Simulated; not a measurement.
# Counting the atoms in a cell of PbO

PbO (space group Pmma, No. 51); a = 4.261 Å, b = 3.058 Å and c = 4.987 Å. The picture shows the structure after relaxing cell and atoms with LDA.

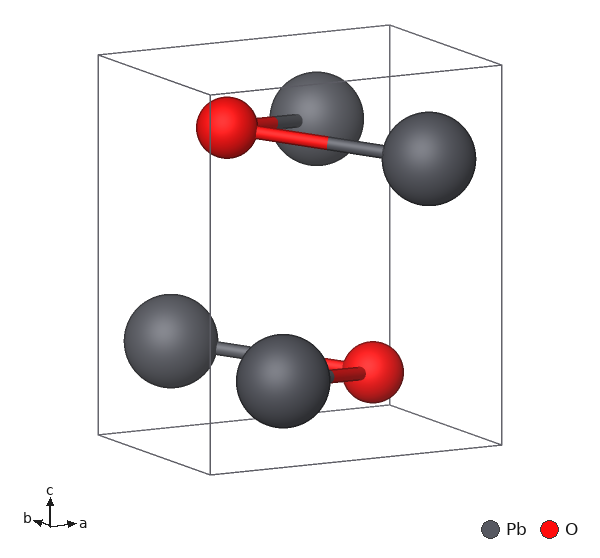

An atom on a face belongs half to this cell, one on an edge a quarter and one at a corner an eighth, since the neighbouring cells share it. That gives:

| element | place | drawn | share of each | atoms |
| --- | --- | --- | --- | --- |
| Pb | on a face | 4 | 1/2 | 2 |
| O | inside | 2 | 1 | 2 |

So the cell holds 2 Pb and 2 O, which is two formula units of PbO.

Its volume is 64.98 Å³ and the atoms in it weigh 446.40 u, so the density is 446.40 × 1.6605 / 64.98 = 11.41 g/cm³.

This arrangement was built for the calculation; it isn't taken from a measured crystal.

Cost of the run (cell relaxation, LDA, PbO, 4 atoms, k-mesh 10×8×8, cutoff 420 eV): 93 s of wall time on 4 threads of Arm Neoverse V2, shared host.
